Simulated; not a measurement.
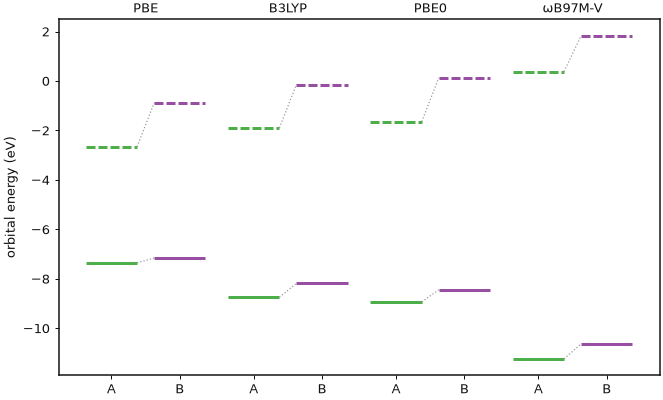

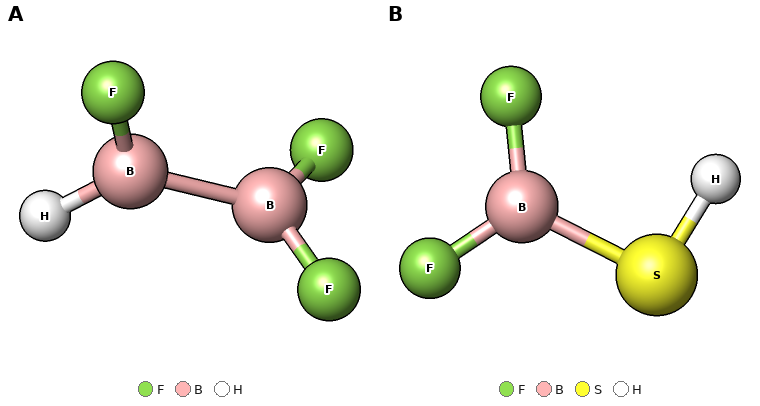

One change: A, B₂HF₃ (SMILES FBB(F)F), becomes B, BHSF₂ (SMILES FB(F)S). BHF (bound through B) on B is replaced by SH. HOMO (solid) and LUMO (dashed) computed in def2-TZVPP at PBE0-D4/def2-TZVP geometries, both minima by their frequencies, gas phase. Empty levels above zero depend strongly on the basis.

> What does the change do to HOMO and LUMO?

PBE: the HOMO rises by 0.19 eV, the LUMO rises by 1.77 eV, and the separation goes from 4.69 to 6.27 eV. B3LYP: the HOMO rises by 0.56 eV, the LUMO rises by 1.75 eV, and the separation goes from 6.85 to 8.04 eV. PBE0: the HOMO rises by 0.49 eV, the LUMO rises by 1.77 eV, and the separation goes from 7.29 to 8.58 eV. ωB97M-V: the HOMO rises by 0.61 eV, the LUMO rises by 1.45 eV, and the separation goes from 11.62 to 12.46 eV.

> Do the functionals agree on the effect?

They agree on the direction for both levels; the HOMO shift lies between 0.19 and 0.61 eV and the LUMO shift between 1.45 and 1.77 eV, while the separations themselves differ by up to 6.9 eV between functionals.

Known limits of this run: one conformer of each flexible molecule.
